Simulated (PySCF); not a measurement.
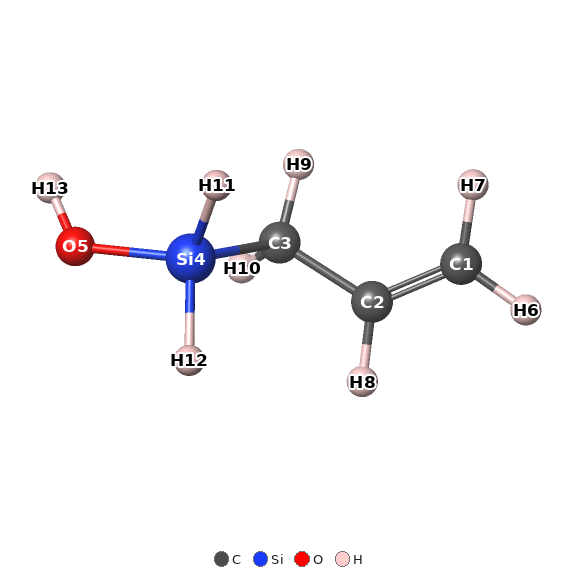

Geometry: a distorted geometry made from a computed GFN2-xTB structure, not a minimum. Method: B3LYP/pcJ-1 indirect spin-spin coupling, non-relativistic, gas phase (PySCF 2.14.0). Isotopes: 13C, 1H, 17O, 29Si.

Give the spin–spin coupling constants of these pairs, with the number of bonds between them: C3/Si4, Si4/O5, Si4/H11, C2/Si4, Si4/H13, Si4/H9, C1/Si4, Si4/H8.

| pair | bonds apart | J (Hz) |
| --- | --- | --- |
| C3, Si4 | 1 | −49.1 |
| Si4, O5 | 1 | −27.2 |
| Si4, H11 | 1 | −223.1 |
| C2, Si4 | 2 | 3.4 |
| Si4, H13 | 2 | −0.7 |
| Si4, H9 | 2 | 4.9 |
| C1, Si4 | 3 | −6.5 |
| Si4, H8 | 3 | −3.6 |

Time and hardware: the B3LYP/pcJ-1 indirect spin-spin coupling run behind this (13 atoms in its input) took 22 s on one thread (processor not recorded).
